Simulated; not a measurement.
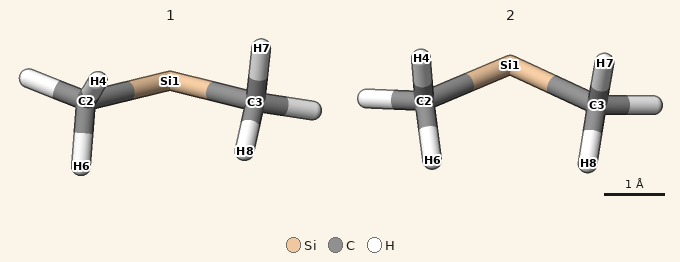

Two geometries of C2H6Si, drawn at one scale. One is the start of a relaxation, the other its converged end. A stick model, seen from a free direction.

Level of theory: RKS PBE0-D4/def2-TZVP. Set-up: force threshold 0.005 eV/Å; at most 200 steps.

Question: Which of the two is the end point?

Answer: Structure 1 is the relaxed one. It is one of the separated products of a reaction. The atom that moves furthest after the best rigid fit is an H atom (0.51 Å). By element the largest moves are H 0.51 Å, Si 0.29 Å, C 0.06 Å. Some distances before and after: C–Si 1.923 → 1.896 Å, C–H 1.095 → 1.101 Å. Bond angles that change, for instance: Si–C–H 115.7° → 105.5°, Si–C–H 105.5° → 113.8°, H–C–H 106.1° → 109.7°. Among other motions, groups turn about C–Si by about 35°. After 25 accepted moves (29 points after the start) the energy has fallen by 2.44 kJ/mol. The largest force component goes from 0.45 to 0.0026 eV/Å. The line search rejected the trial steps at points 6, 21, 23, 24 of the run, counted from 0. The forces were under the threshold at step 13 (counted from 0), but the run went on from there. The run took 15 s on 4 threads of AMD EPYC 9R45 96-Core (shared host).
